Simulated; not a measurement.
# Dopants and impurities in AlN

Foreign atoms in AlN (F4̄3m): Se on an N site (Se_N); Sb on an N site (Sb_N); Br on an N site (Br_N); C on an N site (C_N); Te on an N site (Te_N). All were run with r²SCAN. Each line is the lowest formation energy of one defect, its slope the charge, its dots the transition levels. Chemical potentials are those of the pure elements.

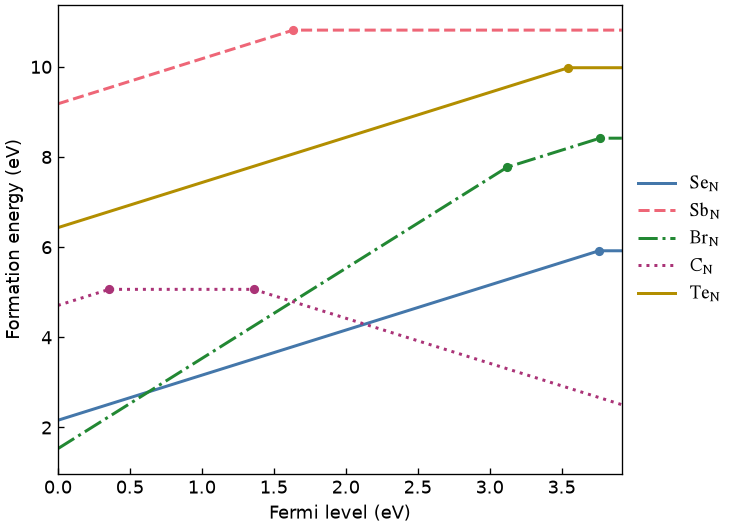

Br_N, Se_N, Te_N and Sb_N are donors with their level in the gap; Br_N has the shallowest, 0.15 eV below the conduction edge. C_N can act either way, depending on the Fermi level.

```
defect  charge states  transition levels above the valence edge (eV)
  Se_N       +1 to −1                                   +1/0 at 3.76
  Sb_N       +1 to −1                                   +1/0 at 1.64
  Br_N       +2 to −1                 +2/+1 at 3.12 and +1/0 at 3.77
   C_N       +1 to −1                  +1/0 at 0.36 and 0/−1 at 1.36
  Te_N       +1 to −1                                   +1/0 at 3.55
```

Charged states carry finite-size corrections of up to 1.70 eV. Levels within about 0.2 eV of a band edge can't be told from shallow ones in a cell of 54 atoms. The gap is 3.92 eV in r²SCAN, as a rule still less than the measured one. Whether AlN takes this structure at room conditions isn't tested here. Compounds of the foreign elements can set lower chemical potentials, which raises each defect's energy by an amount of its own and leaves its levels alone; so compare slopes and levels rather than heights.

Values given without a source come from calculations.

Measured cost of this study's runs, whether or not they are used above, on shared hosts:

| run | level | formula | atoms | charge | k-mesh | cutoff | hardware | runs | wall time |
| --- | --- | --- | --- | --- | --- | --- | --- | --- | --- |
| relaxation of atoms | r2SCAN | Al27SeN26; Al27BrN26; Al27CN26 | 54 | -1 to +2 | 1×1×1 | 500 eV | 4 threads of Arm Neoverse V1 | 6 | 47 s to 2.4 min each |
| relaxation of atoms | r2SCAN, spin-polarised | Al27SeN26; Al27BrN26; Al27CN26 | 54 | -1 to +1 | 1×1×1 | 500 eV | 4 threads of Arm Neoverse V1 | 5 | 2.1 to 5.7 min each |
| relaxation of atoms and bands | r2SCAN | AlN | 2 | 0 | 3×3×3 | 500 eV | 4 threads of Arm Neoverse V1 | 3 | 2.2 to 2.3 s each |
| SCF, from a saved state | r2SCAN | Al27SeN26; Al27BrN26; Al27CN26 | 54 | -1 to +2 | 2×2×2 | 500 eV | 4 threads of Arm Neoverse V1 | 9 | 36 to 57 s each |
| SCF, from a saved state | r2SCAN, spin-polarised | Al27SeN26; Al27CN26 | 54 | 0 | 2×2×2 | 500 eV | 4 threads of Arm Neoverse V1 | 5 | 1.9 to 3 min each |
| SCF and fields at the nuclei, from a saved state | r2SCAN, spin-polarised | Al27SeN26; Al27BrN26; Al27CN26 | 54 | -1 to +1 | 2×2×2 | 500 eV | 4 threads of Arm Neoverse V1 | 5 | 1.9 to 2 min each |
| SCF and bands | r2SCAN | AlN | 2 | 0 | 6×6×6 | 500 eV | 4 threads of Arm Neoverse V1 | 3 | 1.7 to 1.8 s each |
| place-levels (post-processing) | r2SCAN | Al27SeN26; Al27BrN26; Al27CN26 | 54 | 0 | – | – | 4 threads of Arm Neoverse V1 | 3 | 0.32 to 0.49 s each |
| relaxation of atoms | r2SCAN, spin-polarised | Al27SbN26 | 54 | -1 to +1 | 1×1×1 | 500 eV | 4 threads of Arm Neoverse V2 | 2 | 2.7 to 3.3 min each |
| relaxation of atoms | r2SCAN | Al27SbN26 | 54 | 0 | 1×1×1 | 500 eV | 4 threads of Arm Neoverse V2 | 1 | 51 s |
| relaxation of atoms and bands | r2SCAN | AlN | 2 | 0 | 3×3×3 | 500 eV | 4 threads of Arm Neoverse V2 | 1 | 1.8 s |
| SCF and fields at the nuclei, from a saved state | r2SCAN, spin-polarised | Al27SbN26 | 54 | -1 to +1 | 2×2×2 | 500 eV | 4 threads of Arm Neoverse V2 | 2 | 1.7 min each |
| SCF, from a saved state | r2SCAN | Al27SbN26 | 54 | 0 | 2×2×2 | 500 eV | 4 threads of Arm Neoverse V2 | 3 | 30 to 41 s each |
| SCF and bands | r2SCAN | AlN | 2 | 0 | 6×6×6 | 500 eV | 4 threads of Arm Neoverse V2 | 1 | 1.4 s |
| place-levels (post-processing) | r2SCAN | Al27SbN26 | 54 | 0 | – | – | 4 threads of Arm Neoverse V2 | 1 | 0.27 s |
| relaxation of atoms | r2SCAN | Al27TeN26 | 54 | -1 to +1 | 1×1×1 | 500 eV | 4 threads of Intel Xeon Platinum 8259CL at 2.50GHz (Skylake/Cascade Lake) | 2 | 99 s to 1.8 min each |
| relaxation of atoms | r2SCAN, spin-polarised | Al27TeN26 | 54 | 0 | 1×1×1 | 500 eV | 4 threads of Intel Xeon Platinum 8259CL at 2.50GHz (Skylake/Cascade Lake) | 1 | 4.8 min |
| relaxation of atoms and bands | r2SCAN | AlN | 2 | 0 | 3×3×3 | 500 eV | 4 threads of Intel Xeon Platinum 8259CL at 2.50GHz (Skylake/Cascade Lake) | 1 | 4 s |
| SCF, from a saved state | r2SCAN | Al27TeN26 | 54 | -1 to +1 | 2×2×2 | 500 eV | 4 threads of Intel Xeon Platinum 8259CL at 2.50GHz (Skylake/Cascade Lake) | 2 | 52 to 53 s each |
| SCF, from a saved state | r2SCAN, spin-polarised | Al27TeN26 | 54 | 0 | 2×2×2 | 500 eV | 4 threads of Intel Xeon Platinum 8259CL at 2.50GHz (Skylake/Cascade Lake) | 2 | 2 to 2.3 min each |
| SCF and fields at the nuclei, from a saved state | r2SCAN, spin-polarised | Al27TeN26 | 54 | 0 | 2×2×2 | 500 eV | 4 threads of Intel Xeon Platinum 8259CL at 2.50GHz (Skylake/Cascade Lake) | 1 | 2.4 min |
| SCF and bands | r2SCAN | AlN | 2 | 0 | 6×6×6 | 500 eV | 4 threads of Intel Xeon Platinum 8259CL at 2.50GHz (Skylake/Cascade Lake) | 1 | 3.3 s |
| place-levels (post-processing) | r2SCAN | Al27TeN26 | 54 | 0 | – | – | 4 threads of Intel Xeon Platinum 8259CL at 2.50GHz (Skylake/Cascade Lake) | 1 | 0.72 s |

Each time is that of one step. Some steps read the files of earlier runs, which need not all be listed here.
